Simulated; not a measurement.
# Infrared lines of TlAgI₂

TlAgI₂ (space group P4̄m2, No. 115); a = 4.751 Å and c = 7.662 Å. Zone-centre modes computed with PBEsol by linear response (a plane-wave cutoff of 420 eV and 6 × 6 × 4 k-points), at the computed lattice constants. Each line is drawn with a width of 4 cm⁻¹, chosen for the plot; the lines are those of transverse modes, and the longitudinal ones of polar modes lie higher.

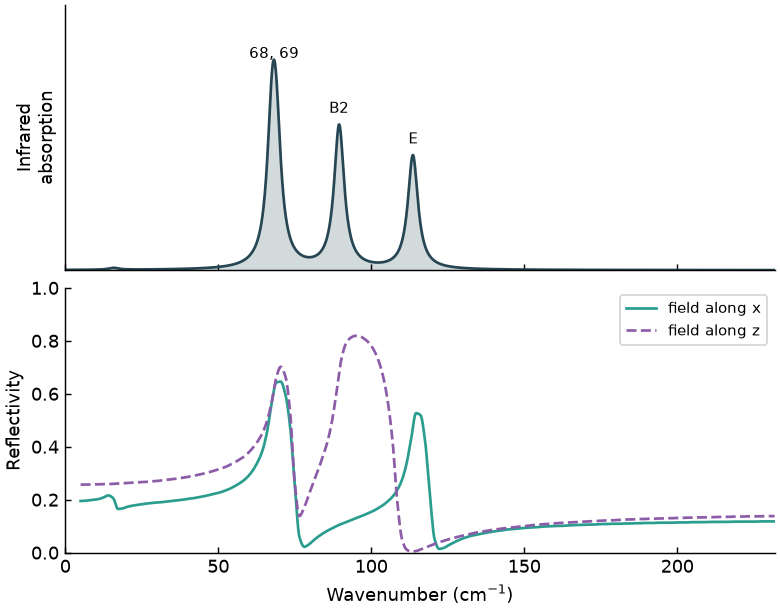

Of the 12 modes at the zone centre three are acoustic. The other 9 lie at six frequencies. In the infrared spectrum the B2 mode at 89.5 cm⁻¹ is the strongest. The reflectivity treats each mode as an oscillator whose damping is assumed to be 2 % of its frequency.

```
frequency (cm⁻¹)  modes  infrared (strongest = 100)
            15.8      2                         1.3
            67.6      2                          87
            68.9      1                          75
            89.5      1                         100
            96.2      1                           0
           113.6      2                          80
```

This is a hypothetical crystal: its structure was drawn up for calculations, not measured.

Cost of the run (DFPT phonons, PBEsol, TlAgI2, 4 atoms, k-mesh 6×6×4, cutoff 420 eV): 90 s of wall time on 2 threads of AMD EPYC 9R45 (Zen 5), shared host.
